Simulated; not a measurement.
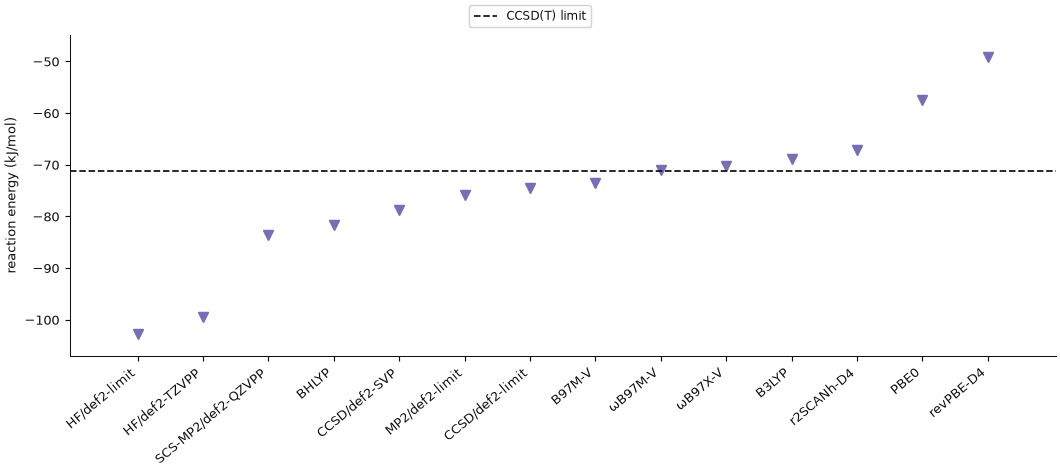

Electronic reaction energy of GeSiH₃ClF₂ ([F][Ge]([F])([SiH3])[Cl]) + SiHOF (O[Si]F) [singlet] → Si₂H₃OF (F[Si]O[SiH3]) [singlet] + GeHClF₂ ([F][GeH]([F])[Cl]) (SMILES in brackets) at several levels (functionals in def2-TZVPP unless a basis is named), isolated molecules at PBE0-D4 triple-zeta geometries, minima by their frequencies, no zero-point or thermal terms. The line is frozen-core CCSD(T) at the basis limit (MP2 extrapolated from triple and quadruple zeta, plus CCSD(T) less MP2 in a smaller set). No dispersion term is added to BHLYP, B3LYP and PBE0. The distance of SCS-MP2/def2-QZVPP and CCSD/def2-SVP to the limit includes basis error.

Q: What do zero-point energy and temperature add?

A: Zero-point change −2.6 kJ/mol; at 298.15 K and 1 bar the CCSD(T) limit plus thermal terms gives an enthalpy of reaction of −75.2 and a free energy of −78.0 kJ/mol (harmonic PBE0-D4 modes, ideal gas).

Q: Give the values.

A:
| level | kJ/mol | less CCSD(T) limit |
| --- | --- | --- |
| HF/def2-limit | −102.7 | −31.5 |
| HF/def2-TZVPP | −99.6 | −28.4 |
| SCS-MP2/def2-QZVPP | −83.6 | −12.4 |
| BHLYP | −81.7 | −10.5 |
| CCSD/def2-SVP | −78.7 | −7.5 |
| MP2/def2-limit | −75.9 | −4.7 |
| CCSD/def2-limit | −74.5 | −3.3 |
| B97M-V | −73.6 | −2.4 |
| ωB97M-V | −71.1 | 0.1 |
| ωB97X-V | −70.2 | 1.0 |
| B3LYP | −68.8 | 2.4 |
| r2SCANh-D4 | −67.2 | 4.0 |
| PBE0 | −57.5 | 13.7 |
| revPBE-D4 | −49.1 | 22.1 |
| CCSD(T) limit | −71.2 | 0.0 |

Caveats: no scalar relativity up to krypton; outer-core shells are correlated without core-valence functions, which makes the correlated values less sure; one conformer of each flexible molecule.
